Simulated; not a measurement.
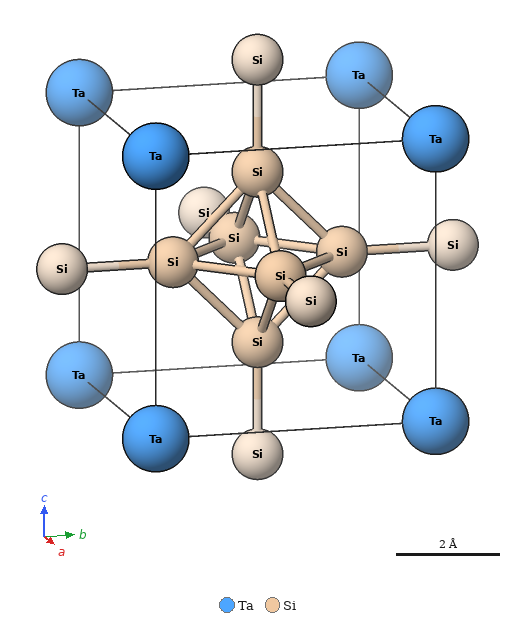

Figure 1. The structure as given in the input (ball-and-stick view of the cell of the calculation, seen slightly off an axis; neighbours outside the cell are drawn fainter). An atom can appear more than once, as a periodic image.

# TaSi$_{6}$: geometry relaxation (part 1 of 2)

The run: geometry relaxation of TaSi$_{6}$ (7 atoms in the cell). Method and program: DFT PBE, scalar-relativistic, plane waves, PAW, no spin polarisation.

The structure was made by a generator, so it may or may not be a known phase.

**The input**
```yaml
crystal:
  lattice:
    - [5.6599493329, 0.0, 0.0]
    - [0.0, 5.6599493329, 0.0]
    - [0.0, 0.0, 5.6599493329]
  atoms:
    - { symbol: Ta, position: [0.0, 0.0, 0.0] }
    - { symbol: Si, position: [0.5, 0.5, 0.1982371883] }
    - { symbol: Si, position: [0.5, 0.5, 0.8017628117] }
    - { symbol: Si, position: [0.1982371883, 0.5, 0.5] }
    - { symbol: Si, position: [0.8017628117, 0.5, 0.5] }
    - { symbol: Si, position: [0.5, 0.1982371883, 0.5] }
    - { symbol: Si, position: [0.5, 0.8017628117, 0.5] }
basis:
  ecutwfc: 420
kpoints:
  mp_grid: { grid: [8, 8, 8] }
hamiltonian:
  xc: pbe
scf:
  occupations: { method: gaussian, width: 0.1 }
output:
  forces: true
  stress: true
  eigenvalues: true
  write_density: true
  write_potential: true
  elf: true
  volumetric_format: npy
relax:
  adjacent_minimum: "off"
  f_tol: 0.01
  max_steps: 80
  cell: { stress_tol: 0.05 }
```

Launch command:
```bash
dft run input.yaml --threads 1 --pin off --max-ram 2560MiB --backend cpu --events-out ev --progress --plain --runs-dir out
```

**What the program printed**
```
Engine: dft, x86_64-unknown-linux-gnu
Pseudopotentials: kind: paw
Pseudopotential: Ta, paw, valence charge 13, recommended cutoff 420 eV (normal), Ta.paw
Pseudopotential: Si, paw, valence charge 4, recommended cutoff 420 eV (normal), Si.paw
Functional definition: PBE
  parameter kappa = 0.804
  parameter beta = 0.06672455060314922
  exchange = pbe_x(kappa = kappa, mu = beta*pi^2/3)
  correlation = pbe_c(beta = beta)
Crystal: 7 atoms, lattice volume = 181.317 Å³
Basis set: ecut = 420 eV, 3575 PW (Γ), exchange–correlation on 80×80×80 points (8 copies of the dense FFT grid, shifted against one another)
Bands: 26, of which v1, the nominal top of the filled ones, is band 19 counted from 1 (18 counted from 0)
Symmetry: 48 space group operations
Space group: Pm-3m (ITA 221), of the structure as read, at distance tolerance 5.7e-5 Å
k-points: 35 of 512
Non-local potential: Ta, projectors of the file, l = 0: 3, l = 1: 2, l = 2: 2, l = 3: 1
Non-local potential: Si, projectors of the file, l = 0: 2, l = 1: 2, l = 2: 2
PAW form: soft (Blöchl's): semilocal exchange-correlation on the pseudo side does not see the compensation charge
PAW one-centre angular grid: Ta, 590 points (default); XC on 64 Gauss nodes
PAW one-centre angular grid: Si, 110 points (default); XC on 64 Gauss nodes
Initial density: superposition of atomic densities (neutral atoms: chi_scale 0, normalization atom), corrected by the library's trained network
Initial wavefunctions: pseudopotential atomic-orbital guess
Functional: x = pbe(κ = 0.804, μ = 0.2195149727645171), c = pbe(β = 0.06672455060314922)
SCF iter   1: F=—  HF=-13734.725307 eV  |F-HF|=—  |Δ(HF+E_count)|=         —  Δρ=1.81e-2  dr2=2.51e0  ethr=1.77e-3  ⟨swp⟩=6.8  Hψ=4829  notcnv=0
preconditioner: auto → Kerker (q_TF=auto, 2.093 Å⁻¹)  [metal: Δε(μ)=0.018 eV  Ē_g=5.772 eV  σ=0.100 eV  W_gap=0.10  n_scr=26 (ndim 8)  ℏωp=14.9 eV  f_vac=0.000  D(μ)=8.47/eV (n_scr^D=80)]
SCF iter   2: F=—  HF=-13734.605326 eV  |F-HF|=—  |Δ(HF+E_count)|=   1.20e-1  Δρ=7.80e-3  dr2=4.31e-1  ethr=1.77e-3  ⟨swp⟩=1.0  Hψ=1190  notcnv=0
SCF iter   3: F=—  HF=-13734.591004 eV  |F-HF|=—  |Δ(HF+E_count)|=   1.43e-2  Δρ=1.81e-3  dr2=2.51e-2  ethr=1.16e-3  ⟨swp⟩=1.1  Hψ=898  notcnv=0  defer=2
SCF iter   4: F=—  HF=-13734.592870 eV  |F-HF|=—  |Δ(HF+E_count)|=   1.87e-3  Δρ=1.53e-3  dr2=1.63e-2  ethr=6.79e-5  ⟨swp⟩=1.2  Hψ=909  notcnv=0  defer=2
SCF iter   5: F=—  HF=-13734.592542 eV  |F-HF|=—  |Δ(HF+E_count)|=   3.27e-4  Δρ=8.77e-4  dr2=5.45e-3  ethr=4.41e-5  ⟨swp⟩=1.0  Hψ=895  notcnv=0  defer=2
SCF iter   6: F=—  HF=-13734.592412 eV  |F-HF|=—  |Δ(HF+E_count)|=   1.30e-4  Δρ=3.14e-4  dr2=7.37e-4  ethr=1.47e-5  ⟨swp⟩=1.0  Hψ=895  notcnv=0  defer=2
SCF iter   7: F=—  HF=-13734.592388 eV  |F-HF|=—  |Δ(HF+E_count)|=   2.41e-5  Δρ=2.48e-5  dr2=4.07e-6  ethr=1.99e-6  ⟨swp⟩=1.1  Hψ=922  notcnv=0  defer=2
SCF iter   8: F=—  HF=-13734.592368 eV  |F-HF|=—  |Δ(HF+E_count)|=   2.03e-5  Δρ=1.04e-5  dr2=9.26e-7  ethr=1.10e-8  ⟨swp⟩=2.3  Hψ=1279  notcnv=0  defer=6
SCF iter   9: F=—  HF=-13734.592368 eV  |F-HF|=—  |Δ(HF+E_count)|=   4.19e-8  Δρ=5.37e-6  dr2=2.36e-7  ethr=2.50e-9  ⟨swp⟩=1.0  Hψ=895  notcnv=0  defer=6
SCF iter  10: F=-13734.592368 eV  HF=-13734.592368 eV  |F-HF|=1.26e-9  |Δ(HF+E_count)|=   1.16e-8  Δρ=7.96e-7  dr2=2.00e-9  ethr=2.70e-10  ⟨swp⟩=10.5  Hψ=5463  notcnv=0
SCF 1 converged in 10 iterations: F = -13734.592368 eV  dr2 = 2.00e-9
  greatest PAW one-centre occupation: 0.999 electrons in one spin orbital (limit 2), on the Ta atom at site 0 (counted from 0), in its partial waves of l = 0
relax step   1: F+E_penalty+E_count = -13734.59236771 eV  Δ(F+E_penalty+E_count) = +0.000e0 eV  max|allowed force component| = 2.541e-1 eV/Å  Δτ_max = 0.0000 Å  P = +1.591 GPa  Ω = 181.317 Å³  (10 SCF iters, dr2 threshold 1.00e-7 eV, accepted)
Crystal: 7 atoms, lattice volume = 184.490 Å³
Basis set: ecut = 420 eV, 3695 PW (Γ), exchange–correlation on 80×80×80 points (8 copies of the dense FFT grid, shifted against one another)
Initial density: handed on by an earlier stage of this run
Initial wavefunctions: those handed on with the density
iter 1 solved again at ethr=1.56e-4 eV; its pass at ethr=3.10e-3 eV (dr2=5.78e-2 eV) is discarded
SCF iter   1: F=—  HF=-13734.627408 eV  |F-HF|=—  |Δ(HF+E_count)|=         —  Δρ=2.62e-3  dr2=5.83e-2  ethr=1.56e-4  ⟨swp⟩=1.0  Hψ=4840  notcnv=0
preconditioner: auto → Kerker (q_TF=auto, 2.087 Å⁻¹)  [metal: Δε(μ)=0.019 eV  Ē_g=5.604 eV  σ=0.100 eV  W_gap=0.10  n_scr=26 (ndim 8)  ℏωp=14.7 eV  f_vac=0.000  D(μ)=13.41/eV (n_scr^D=146)]
SCF iter   2: F=—  HF=-13734.624959 eV  |F-HF|=—  |Δ(HF+E_count)|=   2.45e-3  Δρ=1.20e-3  dr2=1.08e-2  ethr=1.56e-4  ⟨swp⟩=1.0  Hψ=910  notcnv=0
SCF iter   3: F=—  HF=-13734.624383 eV  |F-HF|=—  |Δ(HF+E_count)|=   5.76e-4  Δρ=1.80e-4  dr2=6.16e-5  ethr=2.92e-5  ⟨swp⟩=1.0  Hψ=910  notcnv=0
SCF iter   4: F=—  HF=-13734.624419 eV  |F-HF|=—  |Δ(HF+E_count)|=   3.69e-5  Δρ=3.74e-5  dr2=4.62e-6  ethr=1.67e-7  ⟨swp⟩=2.1  Hψ=1410  notcnv=0
SCF iter   5: F=—  HF=-13734.624420 eV  |F-HF|=—  |Δ(HF+E_count)|=   3.21e-7  Δρ=1.41e-5  dr2=8.97e-7  ethr=1.25e-8  ⟨swp⟩=2.0  Hψ=1326  notcnv=0
SCF iter   6: F=-13734.624420 eV  HF=-13734.624420 eV  |F-HF|=2.42e-8  |Δ(HF+E_count)|=   1.13e-8  Δρ=4.30e-6  dr2=8.09e-8  ethr=1.89e-9  ⟨swp⟩=9.6  Hψ=6086  notcnv=0
SCF 2 converged in 6 iterations: F = -13734.624420 eV  dr2 = 8.09e-8
relax step   2: F+E_penalty+E_count = -13734.62441970 eV  Δ(F+E_penalty+E_count) = -3.205e-2 eV  max|allowed force component| = 1.489e-1 eV/Å  Δτ_max = 0.0058 Å  P = +0.978 GPa  Ω = 184.490 Å³  energy of the carried Pulay correction = -3.482e-4 eV  (6 SCF iters, dr2 threshold 7.00e-7 eV, accepted)
Crystal: 7 atoms, lattice volume = 189.762 Å³
Basis set: ecut = 420 eV, 3743 PW (Γ), exchange–correlation on 80×80×80 points (8 copies of the dense FFT grid, shifted against one another)
iter 1 solved again at ethr=5.19e-4 eV; its pass at ethr=3.10e-3 eV (dr2=1.92e-1 eV) is discarded
SCF iter   1: F=—  HF=-13734.653630 eV  |F-HF|=—  |Δ(HF+E_count)|=         —  Δρ=4.64e-3  dr2=1.95e-1  ethr=5.19e-4  ⟨swp⟩=1.0  Hψ=4969  notcnv=0
preconditioner: auto → Kerker (q_TF=auto, 2.078 Å⁻¹)  [metal: Δε(μ)=0.021 eV  Ē_g=5.525 eV  σ=0.100 eV  W_gap=0.12  n_scr=26 (ndim 8)  ℏωp=14.5 eV  f_vac=0.000  D(μ)=13.78/eV (n_scr^D=146)]
SCF iter   2: F=—  HF=-13734.645456 eV  |F-HF|=—  |Δ(HF+E_count)|=   8.17e-3  Δρ=2.14e-3  dr2=3.90e-2  ethr=5.19e-4  ⟨swp⟩=1.0  Hψ=910  notcnv=0
SCF iter   3: F=—  HF=-13734.643366 eV  |F-HF|=—  |Δ(HF+E_count)|=   2.09e-3  Δρ=2.87e-4  dr2=2.29e-4  ethr=1.05e-4  ⟨swp⟩=1.0  Hψ=910  notcnv=0
SCF iter   4: F=—  HF=-13734.643526 eV  |F-HF|=—  |Δ(HF+E_count)|=   1.60e-4  Δρ=6.39e-5  dr2=2.42e-5  ethr=6.18e-7  ⟨swp⟩=2.3  Hψ=1407  notcnv=0
SCF iter   5: F=—  HF=-13734.643527 eV  |F-HF|=—  |Δ(HF+E_count)|=   1.25e-6  Δρ=1.72e-5  dr2=1.24e-6  ethr=6.54e-8  ⟨swp⟩=2.1  Hψ=1423  notcnv=0
SCF iter   6: F=-13734.643528 eV  HF=-13734.643528 eV  |F-HF|=4.80e-8  |Δ(HF+E_count)|=   3.96e-7  Δρ=5.18e-6  dr2=1.24e-7  ethr=1.89e-9  ⟨swp⟩=10.7  Hψ=6798  notcnv=0
SCF 3 converged in 6 iterations: F = -13734.643528 eV  dr2 = 1.24e-7
relax step   3: F+E_penalty+E_count = -13734.64352761 eV  Δ(F+E_penalty+E_count) = -1.911e-2 eV  max|allowed force component| = 1.638e-2 eV/Å  Δτ_max = 0.0084 Å  P = -0.022 GPa  Ω = 189.762 Å³  energy of the carried Pulay correction = -9.136e-4 eV  (6 SCF iters, dr2 threshold 7.00e-7 eV, accepted)
Crystal: 7 atoms, lattice volume = 189.679 Å³
iter 1 solved again at ethr=1.92e-7 eV; its pass at ethr=3.10e-3 eV (dr2=7.12e-5 eV) is discarded
SCF iter   1: F=—  HF=-13734.643498 eV  |F-HF|=—  |Δ(HF+E_count)|=         —  Δρ=1.02e-4  dr2=8.20e-5  ethr=1.92e-7  ⟨swp⟩=2.2  Hψ=4435  notcnv=0
preconditioner: auto → Kerker (q_TF=auto, 2.078 Å⁻¹)  [metal: Δε(μ)=0.013 eV  Ē_g=5.560 eV  σ=0.100 eV  W_gap=0.07  n_scr=26 (ndim 8)  ℏωp=14.5 eV  f_vac=0.000  D(μ)=12.54/eV (n_scr^D=146)]
SCF iter   2: F=—  HF=-13734.643557 eV  |F-HF|=—  |Δ(HF+E_count)|=   5.89e-5  Δρ=5.39e-5  dr2=2.27e-5  ethr=1.92e-7  ⟨swp⟩=1.1  Hψ=927  notcnv=0
SCF iter   3: F=—  HF=-13734.643553 eV  |F-HF|=—  |Δ(HF+E_count)|=   4.09e-6  Δρ=7.31e-6  dr2=1.10e-7  ethr=6.14e-8  ⟨swp⟩=2.0  Hψ=1256  notcnv=0
SCF iter   4: F=—  HF=-13734.643554 eV  |F-HF|=—  |Δ(HF+E_count)|=   7.92e-7  Δρ=2.34e-6  dr2=2.08e-8  ethr=2.98e-10  ⟨swp⟩=2.1  Hψ=1439  notcnv=0
iter 5 did not close the SCF: its close was put off for the readings that it lacked (scf_convergence_deferred on its scf_iter line)
SCF iter   5: F=-13734.643554 eV  HF=-13734.643554 eV  |F-HF|=1.42e-9  |Δ(HF+E_count)|=   3.40e-9  Δρ=8.78e-7  dr2=2.63e-9  ethr=5.63e-11  ⟨swp⟩=2.5  Hψ=1368  notcnv=0
SCF iter   6: F=-13734.643554 eV  HF=-13734.643554 eV  |F-HF|=1.82e-11  |Δ(HF+E_count)|=  4.55e-11  Δρ=1.42e-7  dr2=7.30e-11  ethr=7.10e-12  ⟨swp⟩=5.7  Hψ=5026  notcnv=0
SCF 4 converged in 6 iterations: F = -13734.643554 eV  dr2 = 7.30e-11
relax step   4: F+E_penalty+E_count = -13734.64355395 eV  Δ(F+E_penalty+E_count) = -2.633e-5 eV  max|allowed force component| = 9.651e-3 eV/Å  Δτ_max = 0.0008 Å  P = +0.015 GPa  Ω = 189.679 Å³  energy of the carried Pulay correction = -9.049e-4 eV  (6 SCF iters, dr2 threshold 1.68e-8 eV, accepted)
Initial wavefunctions: pseudopotential atomic-orbital guess (no wavefunctions were taken with the density)
iter 1 solved again at ethr=5.81e-6 eV; its pass at ethr=3.10e-3 eV (dr2=2.15e-3 eV) is discarded
SCF iter   1: F=—  HF=-13734.644235 eV  |F-HF|=—  |Δ(HF+E_count)|=         —  Δρ=1.08e-4  dr2=6.96e-7  ethr=5.81e-6  ⟨swp⟩=2.6  Hψ=6844  notcnv=0
eigensolver tolerance schedule: the retry pair's looser diagonalisation over-reported the residual by 3085.71 of it (diagonalisation noise at an unbounded share of the residual, at the tolerance the schedule requests for it); recorded, not acted on — ethr = c·dr2/N_el stays at c = 1.0e-1
preconditioner: auto → Kerker (q_TF=auto, 2.078 Å⁻¹)  [metal: Δε(μ)=0.013 eV  Ē_g=5.559 eV  σ=0.100 eV  W_gap=0.07  n_scr=26 (ndim 8)  ℏωp=14.5 eV  f_vac=0.000  D(μ)=12.55/eV (n_scr^D=146)]
SCF iter   2: F=—  HF=-13734.644630 eV  |F-HF|=—  |Δ(HF+E_count)|=   3.95e-4  Δρ=5.45e-5  dr2=2.05e-7  ethr=1.88e-9  ⟨swp⟩=3.2  Hψ=1806  notcnv=0
SCF iter   3: F=—  HF=-13734.644734 eV  |F-HF|=—  |Δ(HF+E_count)|=   1.05e-4  Δρ=3.93e-6  dr2=3.11e-9  ethr=5.53e-10  ⟨swp⟩=2.8  Hψ=1630  notcnv=0
SCF iter   4: F=—  HF=-13734.644735 eV  |F-HF|=—  |Δ(HF+E_count)|=   4.96e-7  Δρ=4.35e-7  dr2=4.34e-10  ethr=8.42e-12  ⟨swp⟩=2.3  Hψ=1520  notcnv=0
iter 5 did not close the SCF: its close was put off for the readings that it lacked (scf_convergence_deferred on its scf_iter line)
SCF iter   5: F=-13734.644735 eV  HF=-13734.644735 eV  |F-HF|=1.46e-11  |Δ(HF+E_count)|=  1.55e-10  Δρ=1.04e-7  dr2=5.19e-11  ethr=1.17e-12  ⟨swp⟩=2.1  Hψ=1334  notcnv=0
SCF iter   6: F=-13734.644735 eV  HF=-13734.644735 eV  |F-HF|=0.00e0  |Δ(HF+E_count)|=  5.46e-12  Δρ=7.08e-8  dr2=1.58e-11  ethr=1.00e-12  ⟨swp⟩=5.2  Hψ=4099  notcnv=0
SCF 5 converged in 6 iterations: F = -13734.644735 eV  dr2 = 1.58e-11
relax step   5: F+E_penalty+E_count = -13734.64473494 eV  Δ(F+E_penalty+E_count) = -1.181e-3 eV  max|allowed force component| = 9.477e-3 eV/Å  Δτ_max = 0.0000 Å  P = +0.025 GPa  Ω = 189.679 Å³  stress off target by 2.54e-2 GPa  SCF on the basis re-selected at this cell (its energy is not comparable with the rows above)  (6 SCF iters)
```

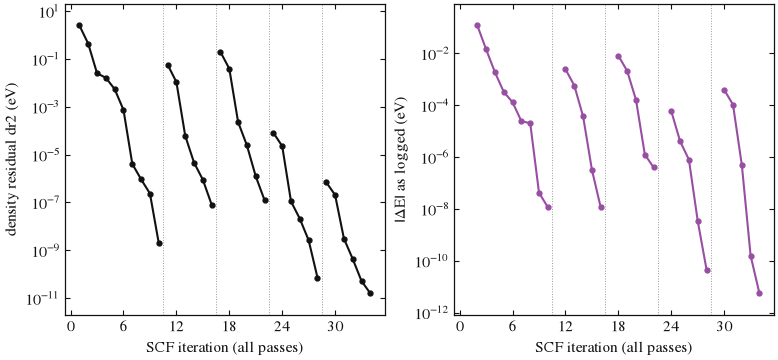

Figure 2. Convergence of the self-consistent field: density residual dr2 and size of the energy change against the SCF iteration. The dotted lines part the SCF passes of the relaxation: geometry steps, rejected trials and re-solves on a re-selected basis. The 5 passes take 6 to 10 iterations each, 34 in all.

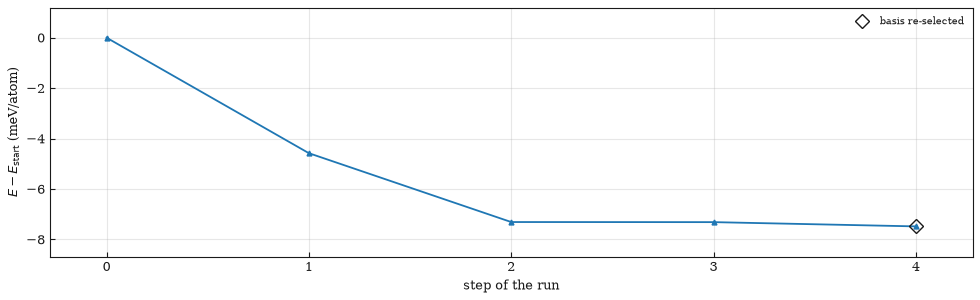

Figure 3. Progress of the relaxation, step by step (the first geometry is step 0 here and step 1 in the log).

Cost: the PBE cell relaxation behind this (7 atoms in its input) took 55 s on one thread of Intel Xeon Platinum 8259CL (Skylake/Cascade Lake), with a peak memory of 0.54 GiB. The host was shared, and the program was a development build.
